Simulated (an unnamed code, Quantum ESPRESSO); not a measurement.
# H-GeGe-H chair, 1 layer against a metal electrode, part 4 of 5

Aim: potential against charge for H-GeGe-H chair, 1 layer facing a metal electrode, and the capacitance that follows.

Quantum ESPRESSO 7.5; plane-wave DFT, PBE, GBRV ultrasoft pseudopotentials; geometry by the unnamed code with PAW datasets.

So far. Step 8 (Self-consistent run: charge 0.0815 e): The electrode's potential over the Fermi level goes from 7.674 to 10.443 eV, the far face's from 5.088 to 5.236 eV. Step 8 (Self-consistent run: charge 0.0815 e): Gauss's law asks for a slope of 180.95 q/A = 1.028 eV/Å in the gap; the run gives 1.029.

### 10. SCF with pw.x: between two electrodes with a field of 0.002 Ry/bohr

bc2 puts electrodes at both ends of the cell; esm_efield times the cell length sets the bias between them, and the slab stays neutral.

Input file bc2.in:

```
&control
  prefix = 'bc2'
  outdir = './out'
  pseudo_dir = './pseudo'
  calculation = 'scf'
  tprnfor = .true.
/
&system
  ibrav = 0
  nat = 4
  ntyp = 2
  ecutwfc = 40
  ecutrho = 200
  occupations = 'smearing'
  smearing = 'fd'
  degauss = 0.004
  assume_isolated = 'esm'
  esm_bc = 'bc2'
  esm_efield = 0.002
/
&electrons
  conv_thr = 1e-07
  mixing_beta = 0.4
  electron_maxstep = 120
  mixing_mode = 'local-TF'
/
ATOMIC_SPECIES
  H   1.0080  h_pbe_v1.4.uspp.F.UPF
  Ge  72.6300  ge_pbe_v1.4.uspp.F.UPF
CELL_PARAMETERS angstrom
  4.07092226350004 0.00000000000000 0.00000000000000
  -2.03546113175002 3.52552209702268 0.00000000000000
  0.00000000000000 0.00000000000000 19.82000000000000
ATOMIC_POSITIONS crystal
  H   0.666666666667 0.333333333333 -0.096841640396
  Ge  0.666666666667 0.333333333333 -0.018556148051
  Ge  0.333333333333 0.666666666667 0.018556144554
  H   0.333333333333 0.666666666667 0.096841640396
K_POINTS automatic
  24 24 1 0 0 0
```

Command:

```sh
$ OMP_NUM_THREADS=1 mpirun -n 4 pw.x -nk 4 -in bc2.in > bc2.out
```

The program printed:

```text
[banner, memory and clock lines left out]
Program PWSCF v.7.5 starts
[citation notice left out]

[...]
Message from routine setup:
[...]
bravais-lattice index     =            0
     lattice parameter (alat)  =       7.6929  a.u.
     unit-cell volume          =    1919.6255 (a.u.)^3
     number of atoms/cell      =            4
     number of atomic types    =            2
     number of electrons       =        30.00
     number of Kohn-Sham states=           19
     kinetic-energy cutoff     =      40.0000  Ry
     charge density cutoff     =     200.0000  Ry
     scf convergence threshold =      1.0E-07
     mixing beta               =       0.4000
     number of iterations used =            8  local-TF  mixing
     Exchange-correlation=  SLA  PW   PBX  PBC
                           (   1   4   3   4   0   0   0)

     Effective Screening Medium Method
     Boundary Conditions: Metal-Slab-Metal
     total charge in unit cell        =   0.0000
     field strength                   =   0.0020 Ry/a.u.
     grid points for fit at edges     =        4

[...]
PseudoPot. # 1 for H  read from file:
     ./pseudo/h_pbe_v1.4.uspp.F.UPF
     Pseudo is Ultrasoft, Zval =  1.0
     Generated by new atomic code, or converted to UPF format
     Using radial grid of  615 points,  2 beta functions with:
                l(1) =   0
                l(2) =   0
     Q(r) pseudized with  8 coefficients,  rinner =    0.700

     PseudoPot. # 2 for Ge read from file:
     ./pseudo/ge_pbe_v1.4.uspp.F.UPF
     Pseudo is Ultrasoft + core correction, Zval = 14.0
     Generated by new atomic code, or converted to UPF format
     Using radial grid of  873 points,  6 beta functions with:
                l(1) =   0
                l(2) =   0
                l(3) =   1
                l(4) =   1
                l(5) =   2
                l(6) =   2
     Q(r) pseudized with  8 coefficients,  rinner =    1.400   1.400   1.400
                                                       1.400   1.400

     atomic species   valence    mass     pseudopotential
     H                 1.00     1.00800     H ( 1.00)
     Ge               14.00    72.63000     Ge( 1.00)

      6 Sym. Ops. (no inversion) found

[...]
number of k points=    61  Fermi-Dirac smearing, width (Ry)=  0.0040
[...]
Dense  grid:    91681 G-vectors     FFT dimensions: (  36,  36, 180)

     Smooth grid:    65683 G-vectors     FFT dimensions: (  32,  32, 160)

     Initial potential from superposition of free atoms

     starting charge      29.9982, renormalised to      30.0000

     negative rho (up, down):  3.430E-04 0.000E+00
     Starting wfcs are   20 randomized atomic wfcs

     Self-consistent Calculation

     iteration #  1     ecut=    40.00 Ry     beta= 0.40
     Davidson diagonalization with overlap
     ethr =  1.00E-02,  avg # of iterations =  5.7

     Threshold (ethr) on eigenvalues was too large:
     Diagonalizing with lowered threshold

     Davidson diagonalization with overlap
     ethr =  2.10E-04,  avg # of iterations = 11.3

     negative rho (up, down):  1.533E-06 0.000E+00

     total energy              =    -429.62025852 Ry
     estimated scf accuracy    <       0.12047405 Ry

     iteration #  2     ecut=    40.00 Ry     beta= 0.40
[...]
negative rho (up, down):  3.033E-07 0.000E+00

[...]
total energy              =    -429.59450640 Ry
     estimated scf accuracy    <       0.06506168 Ry

     iteration #  3     ecut=    40.00 Ry     beta= 0.40
[...]
total energy              =    -429.60331217 Ry
     estimated scf accuracy    <       0.00837791 Ry

     iteration #  4     ecut=    40.00 Ry     beta= 0.40
[...]
c_bands:  1 eigenvalues not converged
     c_bands:  1 eigenvalues not converged
     c_bands:  1 eigenvalues not converged
     c_bands:  1 eigenvalues not converged
     c_bands:  2 eigenvalues not converged
     c_bands:  1 eigenvalues not converged
     c_bands:  1 eigenvalues not converged
     c_bands:  1 eigenvalues not converged
     c_bands:  1 eigenvalues not converged
[...]
total energy              =    -429.60658831 Ry
     estimated scf accuracy    <       0.00710694 Ry

     iteration #  5     ecut=    40.00 Ry     beta= 0.40
[...]
total energy              =    -429.60509503 Ry
     estimated scf accuracy    <       0.00572814 Ry

     iteration #  6     ecut=    40.00 Ry     beta= 0.40
[...]
total energy              =    -429.60540332 Ry
     estimated scf accuracy    <       0.00269031 Ry

[...]
iteration # 13     ecut=    40.00 Ry     beta= 0.40
[...]
negative rho (up, down):  2.004E-04 0.000E+00

[...]
total energy              =    -429.60467637 Ry
     estimated scf accuracy    <       0.00004395 Ry

     iteration # 14     ecut=    40.00 Ry     beta= 0.40
[...]
c_bands:  1 eigenvalues not converged
     c_bands:  1 eigenvalues not converged
[...]
negative rho (up, down):  1.802E-04 0.000E+00

[...]
total energy              =    -429.60464561 Ry
     estimated scf accuracy    <       0.00001413 Ry

     iteration # 15     ecut=    40.00 Ry     beta= 0.40
[...]
c_bands:  1 eigenvalues not converged
     c_bands:  1 eigenvalues not converged
[...]
negative rho (up, down):  1.963E-04 0.000E+00

[...]
total energy              =    -429.60464364 Ry
     estimated scf accuracy    <       0.00000130 Ry

     iteration # 16     ecut=    40.00 Ry     beta= 0.40
[...]
c_bands:  1 eigenvalues not converged
     c_bands:  1 eigenvalues not converged
[...]
negative rho (up, down):  1.864E-04 0.000E+00

[...]
End of self-consistent calculation

          k = 0.0000 0.0000 0.0000 (  8217 PWs)   bands (ev):

   -28.4154 -28.4154 -28.3502 -28.3502 -28.3321 -28.2838 -28.1862 -28.1862
   -28.1692 -28.1692 -15.4760 -10.6180  -6.8718  -4.4389  -4.4389  -3.4293
    -0.6091  -0.3041  -0.3041

          k = 0.0000 0.0481 0.0000 (  8231 PWs)   bands (ev):

   -28.4164 -28.4161 -28.3494 -28.3488 -28.3322 -28.2833 -28.1880 -28.1879
   -28.1679 -28.1676 -15.4584 -10.6193  -6.8729  -4.7590  -4.4795  -3.1204
    -0.5918  -0.3747  -0.2348

[...]
the Fermi energy is    -3.8861 ev

!    total energy              =    -429.60463994 Ry
     estimated scf accuracy    <       0.00000008 Ry
     smearing contrib. (-TS)   =      -0.00000007 Ry
     internal energy E=F+TS    =    -429.60463987 Ry

     The total energy is F=E-TS. E is the sum of the following terms:
     one-electron contribution =   -4057.88651416 Ry
     hartree contribution      =    2042.67460214 Ry
     xc contribution           =    -117.94585852 Ry
     ewald contribution        =    1703.55313067 Ry

     convergence has been achieved in  16 iterations

     negative rho (up, down):  1.864E-04 0.000E+00

     Forces acting on atoms (cartesian axes, Ry/au):

     atom    1 type  1   force =     0.00000000   -0.00000000    0.00036879
     atom    2 type  2   force =     0.00000000    0.00000000    0.00038740
     atom    3 type  2   force =     0.00000000    0.00000000   -0.00073507
     atom    4 type  1   force =     0.00000000    0.00000000    0.00039667

     Total force =     0.000992     Total SCF correction =     0.000585
     SCF correction compared to forces is large: reduce conv_thr to get better values

[...]
```

Read from the output:

```
Fermi energy                                                   : -3.886 eV
slope of the potential below                                   : -0.06355 eV/Å
vacuum line at the lower end of the cell, over the Fermi level : 4.905 eV
slope of the potential above                                   : -0.06355 eV/Å
vacuum line at the upper end of the cell, over the Fermi level : 3.886 eV
```

Electrostatic potential energy of an electron; zero at the Fermi level, which the smearing puts inside the gap. The potential energy, planar mean by z:

```
z (Å)  potential energy, planar mean (eV)
   -8                                4.78
   -6                                4.66
   -4                                4.53
   -2                                2.68
    0                               -10.4
    2                                2.62
    4                                4.26
    6                                4.13
    8                                4.01
```

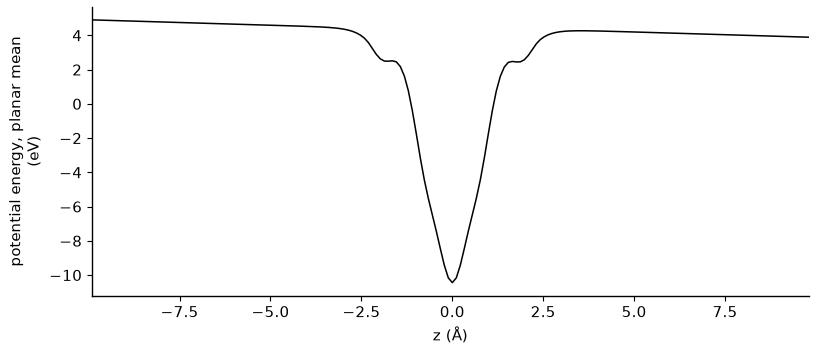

Potential energy, planar mean, plotted against z.

The set field of 0.051 V/Å over 19.8 Å is a bias of 1.02 V; the two ends of the cell differ by 1.02 eV. The slope in the vacuum is 0.064 eV/Å in size, more than the set field, because the slab carries little of the drop.

### 11. SCF with pw.x, with smearing = gaussian and degauss = 0.05

A sensitivity test on the input.

Input file q3.w0.in:

```
&control
  prefix = 'q3.w0'
  outdir = './out'
  pseudo_dir = './pseudo'
  calculation = 'scf'
  tprnfor = .true.
/
&system
  ibrav = 0
  nat = 4
  ntyp = 2
  ecutwfc = 40
  ecutrho = 200
  occupations = 'smearing'
  smearing = 'gaussian'
  degauss = 0.05
  assume_isolated = 'esm'
  esm_bc = 'bc3'
  tot_charge = 0.0204
/
&electrons
  conv_thr = 1e-08
  mixing_beta = 0.4
  electron_maxstep = 120
  mixing_mode = 'local-TF'
/
ATOMIC_SPECIES
  H   1.0080  h_pbe_v1.4.uspp.F.UPF
  Ge  72.6300  ge_pbe_v1.4.uspp.F.UPF
CELL_PARAMETERS angstrom
  4.07092226350004 0.00000000000000 0.00000000000000
  -2.03546113175002 3.52552209702268 0.00000000000000
  0.00000000000000 0.00000000000000 19.82000000000000
ATOMIC_POSITIONS crystal
  H   0.666666666667 0.333333333333 0.054520619947
  Ge  0.666666666667 0.333333333333 0.132806112292
  Ge  0.333333333333 0.666666666667 0.169918404897
  H   0.333333333333 0.666666666667 0.248203900739
K_POINTS automatic
  24 24 1 0 0 0
```

Command:

```sh
$ OMP_NUM_THREADS=1 mpirun -n 4 pw.x -nk 4 -in q3.w0.in > q3.w0.out
```

The program printed:

```text
[banner, memory and clock lines left out]
Program PWSCF v.7.5 starts
[citation notice left out]

[...]
Message from routine setup:
[...]
bravais-lattice index     =            0
     lattice parameter (alat)  =       7.6929  a.u.
     unit-cell volume          =    1919.6255 (a.u.)^3
     number of atoms/cell      =            4
     number of atomic types    =            2
     number of electrons       =        29.98
     number of Kohn-Sham states=           19
     kinetic-energy cutoff     =      40.0000  Ry
     charge density cutoff     =     200.0000  Ry
     scf convergence threshold =      1.0E-08
     mixing beta               =       0.4000
     number of iterations used =            8  local-TF  mixing
     Exchange-correlation=  SLA  PW   PBX  PBC
                           (   1   4   3   4   0   0   0)

     Effective Screening Medium Method
     Boundary Conditions: Vacuum-Slab-Metal
     total charge in unit cell        =   0.0204
     grid points for fit at edges     =        4

[...]
PseudoPot. # 1 for H  read from file:
     ./pseudo/h_pbe_v1.4.uspp.F.UPF
     Pseudo is Ultrasoft, Zval =  1.0
     Generated by new atomic code, or converted to UPF format
     Using radial grid of  615 points,  2 beta functions with:
                l(1) =   0
                l(2) =   0
     Q(r) pseudized with  8 coefficients,  rinner =    0.700

     PseudoPot. # 2 for Ge read from file:
     ./pseudo/ge_pbe_v1.4.uspp.F.UPF
     Pseudo is Ultrasoft + core correction, Zval = 14.0
     Generated by new atomic code, or converted to UPF format
     Using radial grid of  873 points,  6 beta functions with:
                l(1) =   0
                l(2) =   0
                l(3) =   1
                l(4) =   1
                l(5) =   2
                l(6) =   2
     Q(r) pseudized with  8 coefficients,  rinner =    1.400   1.400   1.400
                                                       1.400   1.400

     atomic species   valence    mass     pseudopotential
     H                 1.00     1.00800     H ( 1.00)
     Ge               14.00    72.63000     Ge( 1.00)

      6 Sym. Ops. (no inversion) found

[...]
number of k points=    61  Gaussian smearing, width (Ry)=  0.0500
[...]
Dense  grid:    91681 G-vectors     FFT dimensions: (  36,  36, 180)

     Smooth grid:    65683 G-vectors     FFT dimensions: (  32,  32, 160)

     Initial potential from superposition of free atoms

     starting charge      29.9982, renormalised to      29.9796

     negative rho (up, down):  3.414E-04 0.000E+00
     Starting wfcs are   20 randomized atomic wfcs

     Self-consistent Calculation

     iteration #  1     ecut=    40.00 Ry     beta= 0.40
     Davidson diagonalization with overlap
     ethr =  1.00E-02,  avg # of iterations =  5.6

     Threshold (ethr) on eigenvalues was too large:
     Diagonalizing with lowered threshold

     Davidson diagonalization with overlap
     ethr =  1.99E-04,  avg # of iterations = 12.0

     negative rho (up, down):  3.302E-07 0.000E+00

     total energy              =    -429.61513767 Ry
     estimated scf accuracy    <       0.12287558 Ry

     iteration #  2     ecut=    40.00 Ry     beta= 0.40
[...]
total energy              =    -429.59014231 Ry
     estimated scf accuracy    <       0.06767265 Ry

     iteration #  3     ecut=    40.00 Ry     beta= 0.40
[...]
total energy              =    -429.59841516 Ry
     estimated scf accuracy    <       0.01002525 Ry

     iteration #  4     ecut=    40.00 Ry     beta= 0.40
[...]
c_bands:  1 eigenvalues not converged
     c_bands:  1 eigenvalues not converged
     c_bands:  1 eigenvalues not converged
     c_bands:  2 eigenvalues not converged
     c_bands:  1 eigenvalues not converged
     c_bands:  1 eigenvalues not converged
[...]
total energy              =    -429.60041307 Ry
     estimated scf accuracy    <       0.00758672 Ry

     iteration #  5     ecut=    40.00 Ry     beta= 0.40
[...]
total energy              =    -429.59995970 Ry
     estimated scf accuracy    <       0.00369295 Ry

     iteration #  6     ecut=    40.00 Ry     beta= 0.40
[...]
c_bands:  1 eigenvalues not converged
[...]
total energy              =    -429.59901006 Ry
     estimated scf accuracy    <       0.00265600 Ry

[...]
iteration # 16     ecut=    40.00 Ry     beta= 0.40
[...]
negative rho (up, down):  1.966E-04 0.000E+00

[...]
total energy              =    -429.59718913 Ry
     estimated scf accuracy    <       0.00000032 Ry

     iteration # 17     ecut=    40.00 Ry     beta= 0.40
[...]
negative rho (up, down):  1.808E-04 0.000E+00

[...]
total energy              =    -429.59716895 Ry
     estimated scf accuracy    <       0.00000008 Ry

     iteration # 18     ecut=    40.00 Ry     beta= 0.40
[...]
negative rho (up, down):  1.993E-04 0.000E+00

[...]
total energy              =    -429.59718133 Ry
     estimated scf accuracy    <       0.00000002 Ry

     iteration # 19     ecut=    40.00 Ry     beta= 0.40
[...]
negative rho (up, down):  1.898E-04 0.000E+00

[...]
End of self-consistent calculation

          k = 0.0000 0.0000 0.0000 (  8217 PWs)   bands (ev):

   -30.2353 -30.2353 -30.1694 -30.1694 -30.1493 -30.0992 -30.0047 -30.0047
   -29.9879 -29.9879 -17.2868 -12.3964  -8.6380  -6.2554  -6.2554  -5.2352
    -2.2840  -2.1142  -2.1142

          k = 0.0000 0.0481 0.0000 (  8231 PWs)   bands (ev):

   -30.2363 -30.2360 -30.1685 -30.1680 -30.1495 -30.0988 -30.0065 -30.0063
   -29.9867 -29.9864 -17.2692 -12.3979  -8.6394  -6.5734  -6.2960  -4.9280
    -2.2772  -2.1631  -2.0450

[...]
the Fermi energy is    -5.8515 ev

!    total energy              =    -429.59718448 Ry
     estimated scf accuracy    <          7.1E-09 Ry
     smearing contrib. (-TS)   =      -0.00149739 Ry
     internal energy E=F+TS    =    -429.59568709 Ry

     The total energy is F=E-TS. E is the sum of the following terms:
     one-electron contribution =   -5686.60369589 Ry
     hartree contribution      =    2855.02781485 Ry
     xc contribution           =    -117.93383582 Ry
     ewald contribution        =    2519.91402976 Ry

     convergence has been achieved in  19 iterations

     negative rho (up, down):  1.898E-04 0.000E+00

     Forces acting on atoms (cartesian axes, Ry/au):

     atom    1 type  1   force =     0.00000000    0.00000000   -0.00023727
     atom    2 type  2   force =     0.00000000   -0.00000000   -0.00124461
     atom    3 type  2   force =     0.00000000    0.00000000    0.00285565
     atom    4 type  1   force =    -0.00000000   -0.00000000   -0.00122821

     Total force =     0.003357     Total SCF correction =     0.000497
     SCF correction compared to forces is large: reduce conv_thr to get better values

[...]
```

The changed values were drawn from a wide range, not chosen for quality; the comparison shows what they did here together.

Beside the run it was changed from:

```
                                                           quantity  this run  unchanged run  difference
vacuum line at the upper end of the cell, over the Fermi level (eV)     5.852          6.288       -0.44
vacuum line at the lower end of the cell, over the Fermi level (eV)     4.559          4.996       -0.44
                                                     SCF iterations        19             15
```

This run starts from superposed atoms, the unchanged one from a saved density, so their iteration counts don't compare.

Levels move by up to 437 meV, so the change matters at the level of the results.

(Continued in part 5 of 5.)

[Logs are printed without paths, hosts, clocks, repeated set-up lines and the standing remarks that a program may print on its own settings, such as how far it seeks lower states.]

[Hosts, paths, dates, database ids (printed as entryN), source tags and the programs' standing remarks are cut or masked in the printed files.]

[Maps of the electrostatic potential energy from the unnamed code leave out the sawtooth potential of an applied field or a dipole correction, so their vacuum need not be flat; planar profiles and work functions include it.]
